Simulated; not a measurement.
## AlBH$_{6}$O$_{2}$: molecular dynamics (part 1 of 4)

System: AlBH$_{6}$O$_{2}$.
Method: RKS B3LYP-D4/6-31G*.

It belongs to a series of runs on one base structure; here: dynamics from the highest image of the converged band.

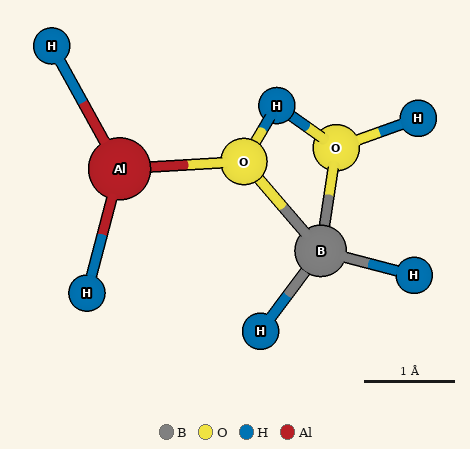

**Figure 1.** The structure as given in the input (ball-and-stick view, seen at a tilt). Sticks mark near contacts.

**Input**
```yaml
crystal:
  periodic: [false, false, false]
  atoms:
    - { symbol: B, position_ang: [-0.167107, 0.488049, 0.24758] }
    - { symbol: O, position_ang: [-0.43169, -0.854936, 1.017076] }
    - { symbol: H, position_ang: [-1.377025, -1.071886, 0.991392] }
    - { symbol: H, position_ang: [0.829293, 0.417964, -0.418221] }
    - { symbol: H, position_ang: [-1.170219, 0.912233, -0.26471] }
    - { symbol: O, position_ang: [0.106616, 1.172157, 1.636891] }
    - { symbol: Al, position_ang: [1.161572, 2.390698, 2.269459] }
    - { symbol: H, position_ang: [1.380254, 2.352277, 3.834097] }
    - { symbol: H, position_ang: [1.765915, 3.454489, 1.27333] }
    - { symbol: H, position_ang: [-0.195708, 0.033156, 1.877906] }
basis:
  gaussian: { orbitals: "6-31G*" }
hamiltonian:
  xc: b3lyp
  dispersion: d4
md:
  timestep: 0.5
  n_steps: 200
  ensemble: nve
  temperature: 300.0
  initial_velocities: maxwell_boltzmann
  seed: 8641
```

Command:
```bash
dft run input.yaml --threads 2 --pin off --max-ram 3072MiB --backend cpu --events-out ev --progress --plain --runs-dir out
```

**What the program printed**
```
Engine: dft, x86_64-unknown-linux-gnu
Functional definition: B3LYP
  parameter a0 = 0.2
  parameter ax = 0.72
  parameter ac = 0.81
  exchange = (1 - a0 - ax)*slater_x + ax*b88_x + a0*exact_x
  correlation = (1 - ac)*vwn_rpa_c + ac*lyp_c
812 factors; integrals over basis functions are off by at most 5.3e-4 eV
mean field evaluation 1: about -11460.0037 eV, gradient 6.0e1 eV
mean field evaluation 2: about -11442.9175 eV, gradient 1.1e2 eV
mean field evaluation 4: about -11466.1873 eV, gradient 8.6e0 eV
mean field evaluation 8: about -11466.3322 eV, gradient 7.1e-2 eV
mean field -11466.33217774 eV, -421.3799353728 hartree, gradient 1.4e-5 eV, S^2 0.000000; 0 other end points of the search recorded, 0 dependent functions left out
the calculation of the forces begins
reference -11466.33244805 eV, -421.3799453064 hartree; 20, 20 occupied and 56, 56 virtual orbitals, 812 factors
md step     0: t =     0.00 fs  T =   300.0 K  F+E_penalty+E_count = -11466.57556577 eV  E_kin = 0.310224 eV  conserved = -11466.26534178 eV  (24 SCF iters)
these checks for a lower state are left out or cut short: starts, cluster_reference, orbital_swaps, neighbouring_geometries, increment
812 factors; integrals over basis functions are off by at most 5.3e-4 eV
mean field evaluation 16: about -11466.3071 eV, gradient 8.6e-1 eV
mean field -11466.33063393 eV, -421.3798786390 hartree, gradient 7.9e-5 eV, S^2 0.000000; 0 other end points of the search recorded, 0 dependent functions left out
the calculation of the forces begins
reference -11466.33090420 eV, -421.3798885710 hartree; 20, 20 occupied and 56, 56 virtual orbitals, 812 factors
md step     1: t =     0.50 fs  T =   298.5 K  F+E_penalty+E_count = -11466.57402802 eV  E_kin = 0.308698 eV  conserved = -11466.26533022 eV  (25 SCF iters, 3 dispersion substeps)
[... from here on the SCF iterations and repeated set-up lines of each step are left out, up to the last step ...]
md step     2: t =     1.00 fs  T =   294.1 K  F+E_penalty+E_count = -11466.56943014 eV  E_kin = 0.304135 eV  conserved = -11466.26529504 eV  (25 SCF iters, 3 dispersion substeps)
md step     3: t =     1.50 fs  T =   287.3 K  F+E_penalty+E_count = -11466.56234267 eV  E_kin = 0.297100 eV  conserved = -11466.26524294 eV  (24 SCF iters, 3 dispersion substeps)
md step     4: t =     2.00 fs  T =   278.9 K  F+E_penalty+E_count = -11466.55360845 eV  E_kin = 0.288425 eV  conserved = -11466.26518344 eV  (24 SCF iters, 3 dispersion substeps)
md step     5: t =     2.50 fs  T =   269.9 K  F+E_penalty+E_count = -11466.54419661 eV  E_kin = 0.279070 eV  conserved = -11466.26512672 eV  (25 SCF iters, 3 dispersion substeps)
md step     6: t =     3.00 fs  T =   261.1 K  F+E_penalty+E_count = -11466.53504705 eV  E_kin = 0.269966 eV  conserved = -11466.26508100 eV  (24 SCF iters, 3 dispersion substeps)
md step     7: t =     3.50 fs  T =   253.3 K  F+E_penalty+E_count = -11466.52694340 eV  E_kin = 0.261892 eV  conserved = -11466.26505096 eV  (24 SCF iters, 3 dispersion substeps)
md step     8: t =     4.00 fs  T =   247.0 K  F+E_penalty+E_count = -11466.52044040 eV  E_kin = 0.255403 eV  conserved = -11466.26503759 eV  (24 SCF iters, 3 dispersion substeps)
md step     9: t =     4.50 fs  T =   242.5 K  F+E_penalty+E_count = -11466.51585077 eV  E_kin = 0.250812 eV  conserved = -11466.26503881 eV  (25 SCF iters, 3 dispersion substeps)
md step    10: t =     5.00 fs  T =   240.0 K  F+E_penalty+E_count = -11466.51327965 eV  E_kin = 0.248229 eV  conserved = -11466.26505087 eV  (25 SCF iters, 3 dispersion substeps)
md step    11: t =     5.50 fs  T =   239.5 K  F+E_penalty+E_count = -11466.51268591 eV  E_kin = 0.247617 eV  conserved = -11466.26506931 eV  (25 SCF iters, 3 dispersion substeps)
md step    12: t =     6.00 fs  T =   240.7 K  F+E_penalty+E_count = -11466.51395549 eV  E_kin = 0.248867 eV  conserved = -11466.26508822 eV  (25 SCF iters, 3 dispersion substeps)
md step    13: t =     6.50 fs  T =   243.6 K  F+E_penalty+E_count = -11466.51698773 eV  E_kin = 0.251887 eV  conserved = -11466.26510083 eV  (25 SCF iters, 3 dispersion substeps)
md step    14: t =     7.00 fs  T =   248.2 K  F+E_penalty+E_count = -11466.52179337 eV  E_kin = 0.256694 eV  conserved = -11466.26509971 eV  (25 SCF iters, 3 dispersion substeps)
md step    15: t =     7.50 fs  T =   254.8 K  F+E_penalty+E_count = -11466.52859049 eV  E_kin = 0.263510 eV  conserved = -11466.26508062 eV  (25 SCF iters, 3 dispersion substeps)
md step    16: t =     8.00 fs  T =   263.8 K  F+E_penalty+E_count = -11466.53784263 eV  E_kin = 0.272794 eV  conserved = -11466.26504857 eV  (25 SCF iters, 3 dispersion substeps)
md step    17: t =     8.50 fs  T =   275.7 K  F+E_penalty+E_count = -11466.55015800 eV  E_kin = 0.285137 eV  conserved = -11466.26502121 eV  (25 SCF iters, 3 dispersion substeps)
md step    18: t =     9.00 fs  T =   291.1 K  F+E_penalty+E_count = -11466.56600740 eV  E_kin = 0.300982 eV  conserved = -11466.26502509 eV  (25 SCF iters, 3 dispersion substeps)
md step    19: t =     9.50 fs  T =   309.7 K  F+E_penalty+E_count = -11466.58533017 eV  E_kin = 0.320248 eV  conserved = -11466.26508207 eV  (25 SCF iters, 3 dispersion substeps)
md step    20: t =    10.00 fs  T =   330.8 K  F+E_penalty+E_count = -11466.60723394 eV  E_kin = 0.342042 eV  conserved = -11466.26519212 eV  (25 SCF iters, 3 dispersion substeps)
md step    21: t =    10.50 fs  T =   352.7 K  F+E_penalty+E_count = -11466.63002487 eV  E_kin = 0.364697 eV  conserved = -11466.26532785 eV  (24 SCF iters, 3 dispersion substeps)
md step    22: t =    11.00 fs  T =   373.5 K  F+E_penalty+E_count = -11466.65164099 eV  E_kin = 0.386195 eV  conserved = -11466.26544630 eV  (24 SCF iters, 3 dispersion substeps)
md step    23: t =    11.50 fs  T =   391.5 K  F+E_penalty+E_count = -11466.67030728 eV  E_kin = 0.404797 eV  conserved = -11466.26551077 eV  (25 SCF iters, 3 dispersion substeps)
md step    24: t =    12.00 fs  T =   405.8 K  F+E_penalty+E_count = -11466.68509070 eV  E_kin = 0.419583 eV  conserved = -11466.26550767 eV  (25 SCF iters, 3 dispersion substeps)
md step    25: t =    12.50 fs  T =   416.5 K  F+E_penalty+E_count = -11466.69610729 eV  E_kin = 0.430658 eV  conserved = -11466.26544900 eV  (25 SCF iters, 3 dispersion substeps)
md step    26: t =    13.00 fs  T =   424.5 K  F+E_penalty+E_count = -11466.70433488 eV  E_kin = 0.438971 eV  conserved = -11466.26536425 eV  (24 SCF iters, 3 dispersion substeps)
md step    27: t =    13.50 fs  T =   431.2 K  F+E_penalty+E_count = -11466.71115186 eV  E_kin = 0.445864 eV  conserved = -11466.26528829 eV  (24 SCF iters, 3 dispersion substeps)
md step    28: t =    14.00 fs  T =   437.6 K  F+E_penalty+E_count = -11466.71778617 eV  E_kin = 0.452535 eV  conserved = -11466.26525097 eV  (24 SCF iters, 3 dispersion substeps)
md step    29: t =    14.50 fs  T =   444.4 K  F+E_penalty+E_count = -11466.72484247 eV  E_kin = 0.459573 eV  conserved = -11466.26526926 eV  (25 SCF iters, 3 dispersion substeps)
md step    30: t =    15.00 fs  T =   451.3 K  F+E_penalty+E_count = -11466.73203889 eV  E_kin = 0.466698 eV  conserved = -11466.26534119 eV  (25 SCF iters, 3 dispersion substeps)
md step    31: t =    15.50 fs  T =   457.2 K  F+E_penalty+E_count = -11466.73825012 eV  E_kin = 0.472807 eV  conserved = -11466.26544267 eV  (25 SCF iters, 3 dispersion substeps)
md step    32: t =    16.00 fs  T =   460.7 K  F+E_penalty+E_count = -11466.74190430 eV  E_kin = 0.476375 eV  conserved = -11466.26552937 eV  (25 SCF iters, 3 dispersion substeps)
md step    33: t =    16.50 fs  T =   460.4 K  F+E_penalty+E_count = -11466.74168805 eV  E_kin = 0.476140 eV  conserved = -11466.26554851 eV  (26 SCF iters, 3 dispersion substeps)
md step    34: t =    17.00 fs  T =   456.3 K  F+E_penalty+E_count = -11466.73735097 eV  E_kin = 0.471884 eV  conserved = -11466.26546659 eV  (25 SCF iters, 3 dispersion substeps)
md step    35: t =    17.50 fs  T =   449.6 K  F+E_penalty+E_count = -11466.73020055 eV  E_kin = 0.464904 eV  conserved = -11466.26529704 eV  (25 SCF iters, 3 dispersion substeps)
md step    36: t =    18.00 fs  T =   442.7 K  F+E_penalty+E_count = -11466.72286177 eV  E_kin = 0.457752 eV  conserved = -11466.26510986 eV  (25 SCF iters, 3 dispersion substeps)
md step    37: t =    18.50 fs  T =   438.3 K  F+E_penalty+E_count = -11466.71819950 eV  E_kin = 0.453202 eV  conserved = -11466.26499770 eV  (25 SCF iters, 3 dispersion substeps)
md step    38: t =    19.00 fs  T =   438.0 K  F+E_penalty+E_count = -11466.71792843 eV  E_kin = 0.452915 eV  conserved = -11466.26501328 eV  (24 SCF iters, 3 dispersion substeps)
md step    39: t =    19.50 fs  T =   441.6 K  F+E_penalty+E_count = -11466.72182594 eV  E_kin = 0.456695 eV  conserved = -11466.26513073 eV  (25 SCF iters, 3 dispersion substeps)
md step    40: t =    20.00 fs  T =   447.6 K  F+E_penalty+E_count = -11466.72811195 eV  E_kin = 0.462845 eV  conserved = -11466.26526686 eV  (25 SCF iters, 3 dispersion substeps)
md step    41: t =    20.50 fs  T =   453.9 K  F+E_penalty+E_count = -11466.73468979 eV  E_kin = 0.469348 eV  conserved = -11466.26534224 eV  (25 SCF iters, 3 dispersion substeps)
md step    42: t =    21.00 fs  T =   459.4 K  F+E_penalty+E_count = -11466.74036430 eV  E_kin = 0.475038 eV  conserved = -11466.26532595 eV  (25 SCF iters, 3 dispersion substeps)
md step    43: t =    21.50 fs  T =   464.3 K  F+E_penalty+E_count = -11466.74534561 eV  E_kin = 0.480106 eV  conserved = -11466.26523993 eV  (25 SCF iters, 3 dispersion substeps)
md step    44: t =    22.00 fs  T =   469.8 K  F+E_penalty+E_count = -11466.75094145 eV  E_kin = 0.485807 eV  conserved = -11466.26513465 eV  (25 SCF iters, 3 dispersion substeps)
md step    45: t =    22.50 fs  T =   477.4 K  F+E_penalty+E_count = -11466.75878263 eV  E_kin = 0.493721 eV  conserved = -11466.26506210 eV  (23 SCF iters, 3 dispersion substeps)
md step    46: t =    23.00 fs  T =   488.3 K  F+E_penalty+E_count = -11466.77000139 eV  E_kin = 0.504943 eV  conserved = -11466.26505798 eV  (23 SCF iters, 3 dispersion substeps)
md step    47: t =    23.50 fs  T =   502.4 K  F+E_penalty+E_count = -11466.78465257 eV  E_kin = 0.519518 eV  conserved = -11466.26513466 eV  (21 SCF iters, 3 dispersion substeps)
md step    48: t =    24.00 fs  T =   518.6 K  F+E_penalty+E_count = -11466.80151143 eV  E_kin = 0.536233 eV  conserved = -11466.26527841 eV  (25 SCF iters, 3 dispersion substeps)
md step    49: t =    24.50 fs  T =   534.6 K  F+E_penalty+E_count = -11466.81829309 eV  E_kin = 0.552842 eV  conserved = -11466.26545060 eV  (24 SCF iters, 3 dispersion substeps)
md step    50: t =    25.00 fs  T =   548.0 K  F+E_penalty+E_count = -11466.83227151 eV  E_kin = 0.566677 eV  conserved = -11466.26559422 eV  (24 SCF iters, 3 dispersion substeps)
md step    51: t =    25.50 fs  T =   556.6 K  F+E_penalty+E_count = -11466.84118042 eV  E_kin = 0.575530 eV  conserved = -11466.26565075 eV  (24 SCF iters, 3 dispersion substeps)
md step    52: t =    26.00 fs  T =   559.5 K  F+E_penalty+E_count = -11466.84411437 eV  E_kin = 0.578526 eV  conserved = -11466.26558864 eV  (24 SCF iters, 3 dispersion substeps)
md step    53: t =    26.50 fs  T =   557.6 K  F+E_penalty+E_count = -11466.84198682 eV  E_kin = 0.576555 eV  conserved = -11466.26543213 eV  (24 SCF iters, 3 dispersion substeps)
md step    54: t =    27.00 fs  T =   553.0 K  F+E_penalty+E_count = -11466.83713890 eV  E_kin = 0.571877 eV  conserved = -11466.26526169 eV  (24 SCF iters, 3 dispersion substeps)
md step    55: t =    27.50 fs  T =   548.3 K  F+E_penalty+E_count = -11466.83212062 eV  E_kin = 0.566950 eV  conserved = -11466.26517040 eV  (24 SCF iters, 3 dispersion substeps)
md step    56: t =    28.00 fs  T =   544.6 K  F+E_penalty+E_count = -11466.82830920 eV  E_kin = 0.563110 eV  conserved = -11466.26519924 eV  (24 SCF iters, 3 dispersion substeps)
md step    57: t =    28.50 fs  T =   541.5 K  F+E_penalty+E_count = -11466.82530523 eV  E_kin = 0.559997 eV  conserved = -11466.26530827 eV  (24 SCF iters, 3 dispersion substeps)
md step    58: t =    29.00 fs  T =   537.8 K  F+E_penalty+E_count = -11466.82152117 eV  E_kin = 0.556111 eV  conserved = -11466.26541058 eV  (24 SCF iters, 3 dispersion substeps)
md step    59: t =    29.50 fs  T =   531.9 K  F+E_penalty+E_count = -11466.81546851 eV  E_kin = 0.550032 eV  conserved = -11466.26543624 eV  (24 SCF iters, 3 dispersion substeps)
md step    60: t =    30.00 fs  T =   523.6 K  F+E_penalty+E_count = -11466.80681783 eV  E_kin = 0.541448 eV  conserved = -11466.26536934 eV  (24 SCF iters, 3 dispersion substeps)
md step    61: t =    30.50 fs  T =   513.9 K  F+E_penalty+E_count = -11466.79665908 eV  E_kin = 0.531416 eV  conserved = -11466.26524280 eV  (25 SCF iters, 3 dispersion substeps)
md step    62: t =    31.00 fs  T =   504.7 K  F+E_penalty+E_count = -11466.78701188 eV  E_kin = 0.521902 eV  conserved = -11466.26511001 eV  (25 SCF iters, 3 dispersion substeps)
md step    63: t =    31.50 fs  T =   498.0 K  F+E_penalty+E_count = -11466.77999471 eV  E_kin = 0.514975 eV  conserved = -11466.26501932 eV  (25 SCF iters, 3 dispersion substeps)
md step    64: t =    32.00 fs  T =   495.2 K  F+E_penalty+E_count = -11466.77705362 eV  E_kin = 0.512054 eV  conserved = -11466.26500007 eV  (25 SCF iters, 3 dispersion substeps)
md step    65: t =    32.50 fs  T =   496.5 K  F+E_penalty+E_count = -11466.77848711 eV  E_kin = 0.513429 eV  conserved = -11466.26505768 eV  (24 SCF iters, 3 dispersion substeps)
md step    66: t =    33.00 fs  T =   501.1 K  F+E_penalty+E_count = -11466.78336285 eV  E_kin = 0.518191 eV  conserved = -11466.26517226 eV  (25 SCF iters, 3 dispersion substeps)
md step    67: t =    33.50 fs  T =   507.3 K  F+E_penalty+E_count = -11466.78984950 eV  E_kin = 0.524549 eV  conserved = -11466.26530012 eV  (25 SCF iters, 3 dispersion substeps)
md step    68: t =    34.00 fs  T =   513.1 K  F+E_penalty+E_count = -11466.79592702 eV  E_kin = 0.530544 eV  conserved = -11466.26538265 eV  (25 SCF iters, 3 dispersion substeps)
md step    69: t =    34.50 fs  T =   517.3 K  F+E_penalty+E_count = -11466.80031328 eV  E_kin = 0.534945 eV  conserved = -11466.26536845 eV  (25 SCF iters, 3 dispersion substeps)
md step    70: t =    35.00 fs  T =   520.3 K  F+E_penalty+E_count = -11466.80324216 eV  E_kin = 0.537995 eV  conserved = -11466.26524763 eV  (25 SCF iters, 3 dispersion substeps)
md step    71: t =    35.50 fs  T =   523.7 K  F+E_penalty+E_count = -11466.80657571 eV  E_kin = 0.541499 eV  conserved = -11466.26507662 eV  (25 SCF iters, 3 dispersion substeps)
md step    72: t =    36.00 fs  T =   529.9 K  F+E_penalty+E_count = -11466.81291171 eV  E_kin = 0.547951 eV  conserved = -11466.26496066 eV  (25 SCF iters, 3 dispersion substeps)
md step    73: t =    36.50 fs  T =   540.6 K  F+E_penalty+E_count = -11466.82398765 eV  E_kin = 0.559001 eV  conserved = -11466.26498696 eV  (25 SCF iters, 3 dispersion substeps)
md step    74: t =    37.00 fs  T =   555.3 K  F+E_penalty+E_count = -11466.83938350 eV  E_kin = 0.574227 eV  conserved = -11466.26515689 eV  (24 SCF iters, 3 dispersion substeps)
md step    75: t =    37.50 fs  T =   571.6 K  F+E_penalty+E_count = -11466.85650643 eV  E_kin = 0.591124 eV  conserved = -11466.26538218 eV  (24 SCF iters, 3 dispersion substeps)
md step    76: t =    38.00 fs  T =   586.4 K  F+E_penalty+E_count = -11466.87190563 eV  E_kin = 0.606355 eV  conserved = -11466.26555108 eV  (24 SCF iters, 3 dispersion substeps)
md step    77: t =    38.50 fs  T =   597.0 K  F+E_penalty+E_count = -11466.88296821 eV  E_kin = 0.617369 eV  conserved = -11466.26559881 eV  (24 SCF iters, 3 dispersion substeps)
md step    78: t =    39.00 fs  T =   602.9 K  F+E_penalty+E_count = -11466.88893966 eV  E_kin = 0.623409 eV  conserved = -11466.26553061 eV  (24 SCF iters, 3 dispersion substeps)
md step    79: t =    39.50 fs  T =   604.9 K  F+E_penalty+E_count = -11466.89088331 eV  E_kin = 0.625484 eV  conserved = -11466.26539945 eV  (24 SCF iters, 3 dispersion substeps)
md step    80: t =    40.00 fs  T =   605.0 K  F+E_penalty+E_count = -11466.89088012 eV  E_kin = 0.625610 eV  conserved = -11466.26527035 eV  (24 SCF iters, 3 dispersion substeps)
md step    81: t =    40.50 fs  T =   605.2 K  F+E_penalty+E_count = -11466.89100610 eV  E_kin = 0.625812 eV  conserved = -11466.26519443 eV  (24 SCF iters, 3 dispersion substeps)
md step    82: t =    41.00 fs  T =   606.6 K  F+E_penalty+E_count = -11466.89250549 eV  E_kin = 0.627309 eV  conserved = -11466.26519674 eV  (25 SCF iters, 3 dispersion substeps)
md step    83: t =    41.50 fs  T =   609.3 K  F+E_penalty+E_count = -11466.89537300 eV  E_kin = 0.630100 eV  conserved = -11466.26527313 eV  (24 SCF iters, 3 dispersion substeps)
md step    84: t =    42.00 fs  T =   612.2 K  F+E_penalty+E_count = -11466.89841470 eV  E_kin = 0.633024 eV  conserved = -11466.26539089 eV  (25 SCF iters, 3 dispersion substeps)
md step    85: t =    42.50 fs  T =   613.4 K  F+E_penalty+E_count = -11466.89977025 eV  E_kin = 0.634275 eV  conserved = -11466.26549518 eV  (24 SCF iters, 3 dispersion substeps)
md step    86: t =    43.00 fs  T =   611.4 K  F+E_penalty+E_count = -11466.89777348 eV  E_kin = 0.632246 eV  conserved = -11466.26552753 eV  (25 SCF iters, 3 dispersion substeps)
md step    87: t =    43.50 fs  T =   605.8 K  F+E_penalty+E_count = -11466.89185558 eV  E_kin = 0.626400 eV  conserved = -11466.26545532 eV  (25 SCF iters, 3 dispersion substeps)
md step    88: t =    44.00 fs  T =   597.4 K  F+E_penalty+E_count = -11466.88303222 eV  E_kin = 0.617731 eV  conserved = -11466.26530107 eV  (25 SCF iters, 3 dispersion substeps)
md step    89: t =    44.50 fs  T =   588.4 K  F+E_penalty+E_count = -11466.87355395 eV  E_kin = 0.608410 eV  conserved = -11466.26514364 eV  (25 SCF iters, 3 dispersion substeps)
md step    90: t =    45.00 fs  T =   580.9 K  F+E_penalty+E_count = -11466.86573346 eV  E_kin = 0.600660 eV  conserved = -11466.26507379 eV  (25 SCF iters, 3 dispersion substeps)
md step    91: t =    45.50 fs  T =   575.9 K  F+E_penalty+E_count = -11466.86061797 eV  E_kin = 0.595489 eV  conserved = -11466.26512889 eV  (24 SCF iters, 3 dispersion substeps)
md step    92: t =    46.00 fs  T =   572.7 K  F+E_penalty+E_count = -11466.85744761 eV  E_kin = 0.592183 eV  conserved = -11466.26526472 eV  (24 SCF iters, 3 dispersion substeps)
md step    93: t =    46.50 fs  T =   569.5 K  F+E_penalty+E_count = -11466.85429967 eV  E_kin = 0.588908 eV  conserved = -11466.26539170 eV  (24 SCF iters, 3 dispersion substeps)
md step    94: t =    47.00 fs  T =   564.7 K  F+E_penalty+E_count = -11466.84940002 eV  E_kin = 0.583960 eV  conserved = -11466.26543956 eV  (24 SCF iters, 3 dispersion substeps)
md step    95: t =    47.50 fs  T =   557.8 K  F+E_penalty+E_count = -11466.84216935 eV  E_kin = 0.576775 eV  conserved = -11466.26539414 eV  (24 SCF iters, 3 dispersion substeps)
md step    96: t =    48.00 fs  T =   549.4 K  F+E_penalty+E_count = -11466.83344474 eV  E_kin = 0.568154 eV  conserved = -11466.26529035 eV  (25 SCF iters, 3 dispersion substeps)
md step    97: t =    48.50 fs  T =   541.3 K  F+E_penalty+E_count = -11466.82495297 eV  E_kin = 0.559770 eV  conserved = -11466.26518247 eV  (25 SCF iters, 3 dispersion substeps)
md step    98: t =    49.00 fs  T =   535.1 K  F+E_penalty+E_count = -11466.81846410 eV  E_kin = 0.553346 eV  conserved = -11466.26511814 eV  (25 SCF iters, 3 dispersion substeps)
md step    99: t =    49.50 fs  T =   531.8 K  F+E_penalty+E_count = -11466.81503276 eV  E_kin = 0.549908 eV  conserved = -11466.26512455 eV  (25 SCF iters, 3 dispersion substeps)
```

Run time: the B3LYP-D4/6-31G* dynamics run behind this (10 atoms in its input) took 2.6 min of wall time on 2 threads of Intel Xeon 6975P-C (Granite Rapids), with a peak memory of 0.19 GiB. The host was shared, and the program was a development build.
